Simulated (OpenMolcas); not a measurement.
**NBrO: single-point calculation (part 2 of 2)**

The same run, continued: NBrO (nitrosyl bromide); CASPT2/ANO-R1, sfX2C (OpenMolcas 26.06). The geometry comes from this level: GFN2-xTB.

Geometry of the input (Å):
```
O  0.9407  -0.6385  0.4488
N  -0.0748  -0.5821  -0.1035
Br -0.8660  1.2206  -0.3453
```

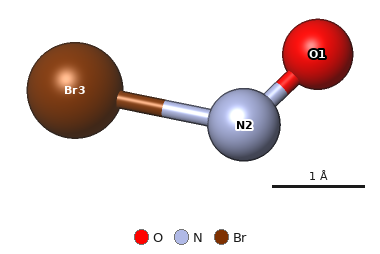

*The structure (ball-and-stick view, seen at a tilt; atoms are numbered from 1 in the order of the input).*

### The program's output, continued
```
      ************************************************************************************************************************
      *                                                    Final results                                                     *
      ************************************************************************************************************************

++    Final optimization conditions:
      ------------------------------

      Average CI energy                           -2733.99180579
      RASSCF energy for state  1                  -2733.99180579
      Super-CI energy                                -0.00000000
      RASSCF energy change                            0.00000000
      Max change in MO coefficients               1.747E-05
      Max non-diagonal density matrix element     2.046E-05
      Maximum BLB matrix element                 -5.211E-06
      (orbital pair  15,  56 in symmetry   1)
      Norm of electronic gradient            1.524E-05
--

      Final state energy(ies):
      ------------------------

::    RASSCF root number  1 Total energy:  -2733.99180579
      Von Neumann Entropy (Root   1) =  0.67227

      Mulliken population analysis for root number:  1
      -----------------------------------------------

++    Molecular charges:
      ------------------

      Mulliken charges per centre
      ---------------------------

                O1      N2      BR3
      Total    7.9999  6.8918 35.1083

      N-E      0.0001  0.1082 -0.1083

      Total electronic charge=   50.000000

      Total            charge=   -0.000000
--

      Expectation values of various properties for root number:  1
      -----------------------------------------------------------

++    Molecular properties:
      ---------------------

      Charge (e):
                      =   -0.0000
      Dipole Moment (debye):
      Origin of the operator (angstrom)=   -0.4989    0.7158   -0.1976
                   X=  7.8655E-01               Y= -1.1068E+00               Z=  3.1386E-01           Total=  1.3937E+00
      Quadrupole Moment (debye*angstrom):
      Origin of the operator (angstrom)=   -0.4989    0.7158   -0.1976
                  XX= -2.8330E+01              XY= -1.2519E+00              XZ= -2.7436E-01              YY= -2.7425E+01
                  YZ= -6.1875E-01              ZZ= -2.8292E+01
      In traceless form (debye*angstrom)
                  XX= -4.7112E-01              XY= -1.8778E+00              XZ= -4.1155E-01              YY=  8.8565E-01
                  YZ= -9.2812E-01              ZZ= -4.1453E-01
--

      LoProp population analysis for root number:  1
      -----------------------------------------------

++    LoProp analysis:
      ----------------

++    Static properties:
      ------------------

      LoProp Charges per center

                   O1       N2       BR3
      Nuclear      8.0000   7.0000  35.0000
      Electronic  -8.0035  -6.8593 -35.1372

      Total       -0.0035   0.1407  -0.1372
--

      Natural Bond Order analysis for root number:  1

++    Natural Bond Order analysis
      ---------------------------
      Based on LoProp computed density
      -------------------------------------------------------------------------------------
      Atom A       Atom B       Bond Order
      -------------------------------------------------------------------------------------
      NBO located      0.998 non-bonded electrons on atom O1
      NBO located      0.998 non-bonded electrons on atom N2
      NBO located      0.975 non-bonded electrons on atom BR3
      NBO located      1.013 non-bonded electrons on atom BR3
      NBO located      1.000 non-bonded electrons on atom BR3
      NBO located      1.000 non-bonded electrons on atom BR3
      NBO located      1.000 non-bonded electrons on atom BR3
      NBO located      1.000 non-bonded electrons on atom BR3
      NBO located      1.000 non-bonded electrons on atom BR3
      NBO located      1.000 non-bonded electrons on atom BR3
      NBO located      1.000 non-bonded electrons on atom BR3
      NBO located      1.000 non-bonded electrons on atom BR3
      NBO located      1.000 non-bonded electrons on atom BR3
      NBO located      1.000 non-bonded electrons on atom BR3
      NBO located      1.000 non-bonded electrons on atom BR3
      NBO located      1.000 non-bonded electrons on atom BR3
      NBO located      1.000 non-bonded electrons on atom BR3
      NBO located      1.000 non-bonded electrons on atom BR3
      The remaining    7.678 electrons are to be considered as diffuse
--

--

      Average orbitals are written to the RASORB file
      Natural orbitals for root   1 are written to the RASORB.1 file
      Spin density orbitals for root   1 are written to the SPDORB.1 file

--- Stop Module: rasscf /rc=_RC_ALL_IS_WELL_ ---
--- Module rasscf spent 11 seconds ---

--- Start Module: caspt2 ---

                                              &CASPT2

                       available to each process: 1.9 GB of memory, 1 thread

 ###############################################################################
 ###    WARNING: User changed nr of frozen orbitals.                         ###
 ###############################################################################

++    Wave function specifications:
      -----------------------------

      Number of closed shell electrons          10
      Number of electrons in active shells      18
      Max number of holes in RAS1 space          0
      Max number of electrons in RAS3 space      0
      Number of inactive orbitals                5
      Number of active orbitals                 12
      Number of secondary orbitals              39
      Spin quantum number                      0.0
      State symmetry                             1
      Number of CSFs                         15730
      Number of CASSCF root(s) available         1
      CASPT2 state passed to geometry opt.       1
      A file JOBMIX will be created
      This is a CASSCF or RASSCF reference function
--

++    Orbital specifications:
      -----------------------

      Symmetry species                           1
                                                 a
      Frozen orbitals                           11
      Inactive orbitals                          5
      Active orbitals                           12
      Secondary orbitals                        39
      Deleted orbitals                           0
      Number of basis functions                 67
--

++    CASPT2 specifications:
      ----------------------

      Type of calculation                        SS-CASPT2
      Fock operator                              state-specific
      IPEA shift                                 0.25
      Real shift                                 0.00
      Imaginary shift                            0.20
      The input orbitals will be transformed to quasi-canonical
--

--------------------------------------------------------------------------------
 Estimated memory requirements:
  POLY3 :                  4015798
  RHS:                     1884912
  SIGMA :                   519568
  PRPCTL:                        0
 Available workspace:    232395806

++ CASPT2 computation for group   1

********************************************************************************
 Multi-State initialization phase begins for group   1
--------------------------------------------------------------------------------
********************************************************************************
 Compute H0 matrices for state    1
--------------------------------------------------------------------------------
--------------------------------------------------------------------------------
 H0 matrices have been computed.

********************************************************************************
  CASPT2 EQUATION SOLUTION
--------------------------------------------------------------------------------

  Total nr of CASPT2 parameters:
   Before reduction:      365838
   After  reduction:      365105

 Variance of |WF0>:       7.1112390848

 The contributions to the second order correlation energy in atomic units.
-----------------------------------------------------------------------------------------------------------------------------
  IT.      VJTU        VJTI        ATVX        AIVX        VJAI        BVAT        BJAT        BJAI        TOTAL       RNORM
-----------------------------------------------------------------------------------------------------------------------------
   1    -0.000009   -0.000009   -0.117929   -0.004616   -0.000486   -0.196203   -0.055659   -0.289099   -0.664009    0.007465
   2    -0.000009   -0.000009   -0.118966   -0.004618   -0.000487   -0.196643   -0.055680   -0.289127   -0.665538    0.000671
   3    -0.000009   -0.000009   -0.118966   -0.004618   -0.000486   -0.196643   -0.055680   -0.289128   -0.665540    0.000066
   4    -0.000009   -0.000009   -0.118962   -0.004618   -0.000486   -0.196640   -0.055680   -0.289127   -0.665532    0.000008
-----------------------------------------------------------------------------------------------------------------------------

  FINAL CASPT2 RESULT:

      Reference energy:       -2733.9918057914
      E2 (Non-variational):      -0.6655316690
      Shift correction:          -0.0016067006
      E2 (Variational):          -0.6671383696
      Total energy:           -2734.6589441610
      Residual norm:              0.0000007973
      Reference weight:           0.88956

      Contributions to the CASPT2 correlation energy
      Active & Virtual Only:         -0.3156020224
      One Inactive Excited:          -0.0603066564
      Two Inactive Excited:          -0.2896229902

++ Denominators, etc.
--------------------------------------------------------------------------------------------------------------
 Report on small energy denominators, large coefficients, and large energy contributions.
CASE  SYMM ACTIVE-MIX  NON-ACTIVE INDICES          DENOMINATOR     RHS VALUE       COEFFICIENT     CONTRIBUTION
ATVX     1  Mu1.0013  Se1.032                       1.50367626      0.04866430     -0.03230425     -0.00157206
BVATP    1  Mu1.0006  Se1.033 Se1.033               2.20180425     -0.05660258      0.02576815     -0.00145854
BVATP    1  Mu1.0004  Se1.034 Se1.034               2.18111963      0.06352298     -0.02900840     -0.00184270
BVATP    1  Mu1.0004  Se1.036 Se1.036               2.26778942      0.06144722     -0.02667347     -0.00163901
BVATP    1  Mu1.0006  Se1.036 Se1.036               2.31600867     -0.07799514      0.03384352     -0.00263963
BVATP    1  Mu1.0004  Se1.037 Se1.037               2.26979756      0.07003966     -0.03061156     -0.00214402
BVATP    1  Mu1.0006  Se1.037 Se1.037               2.31801681     -0.07368330      0.03168958     -0.00233499
BVATM    1  Mu1.0003  Se1.037 Se1.036               2.29264915     -0.13754981      0.05967789     -0.00820868
BVATM    1  Mu1.0001  Se1.038 Se1.034               2.18439460      0.06064224     -0.02786579     -0.00168984
BJAIM    1  Se1.058 In1.012 Se1.058 In1.013        18.49909611      0.30445598     -0.01644879     -0.00500793
BJAIM    1  Se1.056 In1.012 Se1.057 In1.015        18.30634271     -0.30751719      0.01679661     -0.00516525
BJAIM    1  Se1.056 In1.013 Se1.058 In1.015        18.32651359     -0.30499506      0.01663544     -0.00507373
BJAIM    1  Se1.056 In1.014 Se1.056 In1.015        18.13969749      0.34891660     -0.01923277     -0.00671063
BJAIM    1  Se1.063 In1.014 Se1.063 In1.015        19.93340239     -0.45498085      0.02282280     -0.01038394
BJAIM    1  Se1.058 In1.012 Se1.059 In1.016        18.61265084      0.31962525     -0.01715435     -0.00548296
BJAIM    1  Se1.065 In1.012 Se1.066 In1.016        20.20227182     -0.36302257      0.01795340     -0.00651749
BJAIM    1  Se1.059 In1.013 Se1.059 In1.016        18.63282172      0.33191834     -0.01778424     -0.00590292
BJAIM    1  Se1.066 In1.013 Se1.066 In1.016        20.21057014      0.40310288     -0.01992707     -0.00803266
--

   (Skipping property calculation,
    use PROP keyword to activate)
--

  Total CASPT2 energies:
::    CASPT2 Root  1     Total energy:  -2734.65894416

  A NEW JOBIPH FILE NAMED 'JOBMIX' IS PREPARED.
********************************************************************************
--- Stop Module: caspt2 /rc=_RC_ALL_IS_WELL_ ---
--- Module caspt2 spent 50 seconds ---

.##################.
.# Happy landing! #.
.##################.

    Timing: Wall=71.54 User=69.26 System=2.26
```

### Key numbers

```csv
quantity,value
outcome,converged
total energy,−2734.658944 hartree
CASSCF energy,−2733.991806 hartree
basis functions,67
hardware,"1 thread of Intel Xeon @ 2.50GHz (Skylake/Cascade Lake), 16 GiB of memory available, shared host"
wall time,72 s
peak memory,0.43 GiB
```
